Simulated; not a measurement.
A series of calculations on SiH$_{4}$SF$_{2}$

Part 1: Relaxation

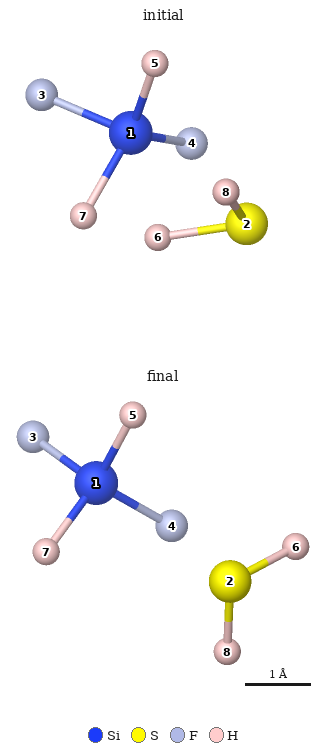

The structure of SiH4SF2 (started from a transition state, displaced along its imaginary mode) before (top) and after (bottom) a relaxation, at one scale.

The picture is a ball-and-stick view, seen from a free direction.

Method: RKS PBE0-D4/def2-TZVP. Set-up: force threshold 0.005 eV/Å; at most 200 steps.

Describe what moved and what it gained.

Answer. H6 moves most after the best rigid fit: 2.34 Å. By element the largest moves are H 2.34 Å, S 1.04 Å, F 0.70 Å, Si 0.57 Å. Among the contacts that change: Si1–H6 1.891 → 3.596 Å, Si1–S2 2.557 → 3.437 Å, S2–H6 1.411 → 1.342 Å, Si1–H7 1.538 → 1.473 Å. Bond angles that change, for instance: F3–Si1–H7 89.6° → 107.5°, F4–Si1–H5 118.2° → 109.5°, F3–Si1–H5 100.2° → 107.5°. Over 61 accepted moves (73 points after the start) the energy falls by 1.309 eV. Largest force component: 1.2 eV/Å at the start, 0.005 eV/Å at the end. The line search rejected the trial steps at points 10, 16, 22, 27, 41, 50, 51, 53 and more of the run, counted from 0. The forces were under the threshold at step 52 (counted from 0), but the run went on from there. The run took 2 min on 4 threads of Arm Neoverse V2, with other jobs on the host.

Part 2: Relaxation

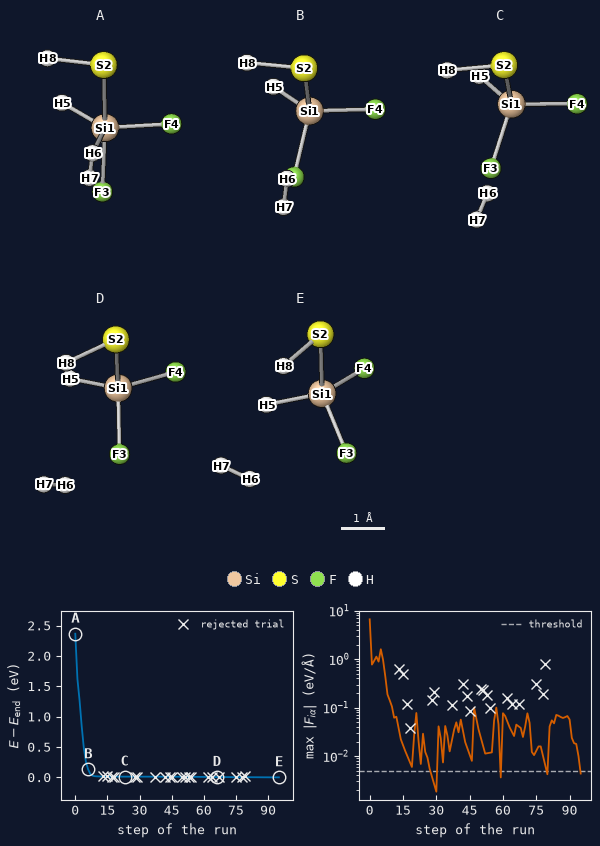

Frames of a relaxation of SiH$_{4}$SF$_{2}$ (started from a transition state, displaced along its imaginary mode), marked on the history of the run. A ball-and-stick model, seen from a free direction.

Computed with an electronic-structure code, RKS PBE0-D4/def2-TZVP.

Input
```yaml
crystal:
  periodic: [false, false, false]
  atoms:
    - {symbol: Si, position_ang: [-0.364391, 0.267323, 0.437379]}
    - {symbol: S, position_ang: [1.677958, 0.429902, -0.509067]}
    - {symbol: F, position_ang: [-1.950518, -0.180923, 0.496345]}
    - {symbol: F, position_ang: [-0.718249, 1.766336, 0.116589]}
    - {symbol: H, position_ang: [0.010763, -0.309358, 1.690852]}
    - {symbol: H, position_ang: [-0.079702, -0.511340, -1.130355]}
    - {symbol: H, position_ang: [-0.679963, -0.733342, -1.097791]}
    - {symbol: H, position_ang: [2.104102, -0.728499, -0.003853]}
basis:
  gaussian: {orbitals: def2-TZVP}
hamiltonian: {xc: pbe0, dispersion: d4}
relax: {f_tol: 0.005, max_steps: 200}
```

Run as
```bash
dft run in.yaml --threads 4 --pin off --events-out ev --progress --plain --max-ram 9574MiB
```

Q: What happens along the run?

A: H7 moves most after the best rigid fit: 1.70 Å. Largest moves by element: H 1.70 Å, F 1.52 Å, S 0.66 Å, Si 0.64 Å. Near-neighbour distances that change, for instance: Si1–H7 1.859 → 3.674 Å, S2–H6 2.088 → 3.831 Å, Si1–H6 1.773 → 3.408 Å, Si1–S2 2.257 → 2.105 Å. Bonds break, among them: Si1–H6 (1.77 → 3.41 Å). Among the angles between lasting bonds that change: S2–Si1–F3 154.8° → 111.4°, F4–Si1–H5 128.5° → 109.5°, S2–Si1–H5 99.2° → 114.8°. Among other motions, groups turn about Si1–S2 by about 20°. After 75 accepted moves (95 points after the start) the energy has fallen by 2.366 eV. Largest force component: 6.6 eV/Å at the start, 0.0044 eV/Å at the end. The line search rejected the trial steps at points 13, 15, 17, 18, 28, 29, 37, 42 and more of the run, counted from 0. The forces were under the threshold at step 30 (counted from 0), but the run went on from there. Cost: 2.7 min on 4 threads of Arm Neoverse V2, on a shared host. From step 0 to 6: H atoms move most (1.00 Å), energy −2.234 eV. From step 6 to 23: H7 moves most (0.93 Å), energy −0.120 eV. From step 23 to 66: F3 moves most (0.79 Å), energy −0.006 eV. From step 66 to 95: H atoms move most (0.86 Å), energy −0.005 eV.

Part 3: Reaction

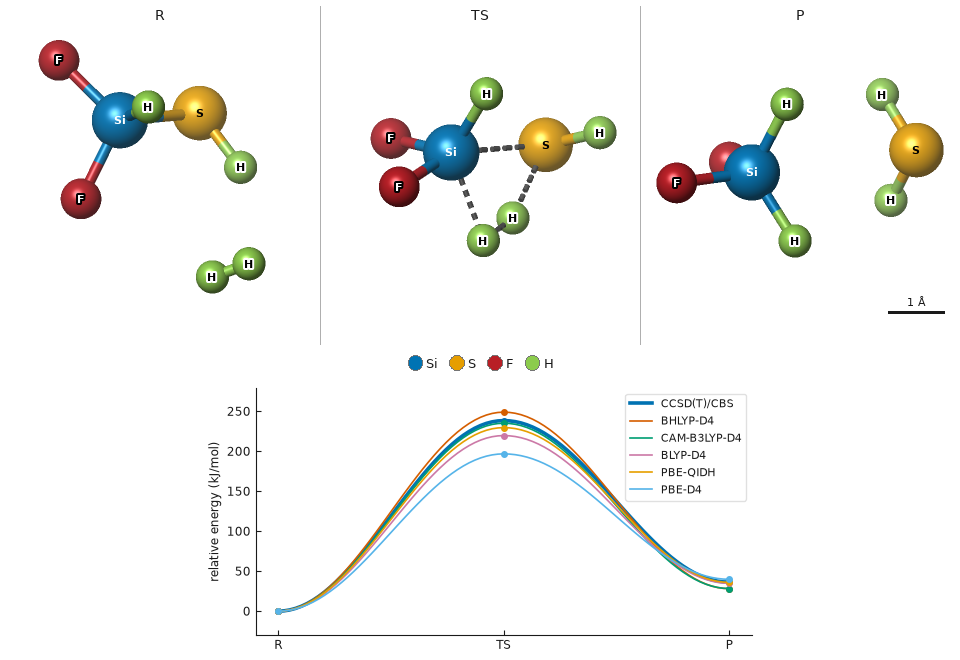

A reaction step of SiH₄SF₂, with its energy diagram. Style: ball-and-stick. Shown at a tilt. Dashed sticks mark bonds that form or break.

Stationary points at PBE0-D4/def2-TZVP, single-point energies with CCSD(T)/CBS, BHLYP-D4, CAM-B3LYP-D4, BLYP-D4, PBE-QIDH, PBE-D4 (def2-TZVPP where no basis is named). The energies are electronic, without zero-point or thermal terms, and both ends are the minima reached downhill from the saddle, with any fragments still in contact. CCSD(T)/CBS stands for a frozen-core estimate: MP2 correlation extrapolated from def2-TZVPP and def2-QZVPP, CCSD(T) minus MP2 from the smaller set.

Describe the step and its energetics.

Answer. Counted by bonded pieces, R holds H₂ + SiH₂SF₂ and P holds H₂S + SiH₂F₂. From R over the saddle to P, bonds form: H–Si (3.67 → 1.70 → 1.47 Å), H–S (3.83 → 1.75 → 1.34 Å). Bonds break: S–Si (2.11 → 2.41 → 3.44 Å), H–H (0.75 → 0.96 → 3.95 Å). The saddle has one imaginary mode, 1008i cm⁻¹. With CCSD(T)/CBS the barrier is 238.4 kJ/mol from R and 202.1 kJ/mol from P, and P lies 36.3 kJ/mol above R.

```
       level  barrier from R (kJ/mol)  barrier from P (kJ/mol)  P less R (kJ/mol)
 CCSD(T)/CBS                    238.4                    202.1               36.3
    BHLYP-D4                    249.0                    220.8               28.2
CAM-B3LYP-D4                    235.1                    206.8               28.3
     BLYP-D4                    219.6                    184.8               34.8
    PBE-QIDH                    229.6                    193.6               36.0
      PBE-D4                    196.8                    156.9               39.9
```

Against CCSD(T)/CBS, CAM-B3LYP-D4 comes closest on the barrier from R (−3.3 kJ/mol) and PBE-D4 misses most (−41.6 kJ/mol).

Limits of the set-up: the start holds two separate molecules, 2.8 Å apart at their closest, whose relative position is a soft coordinate.
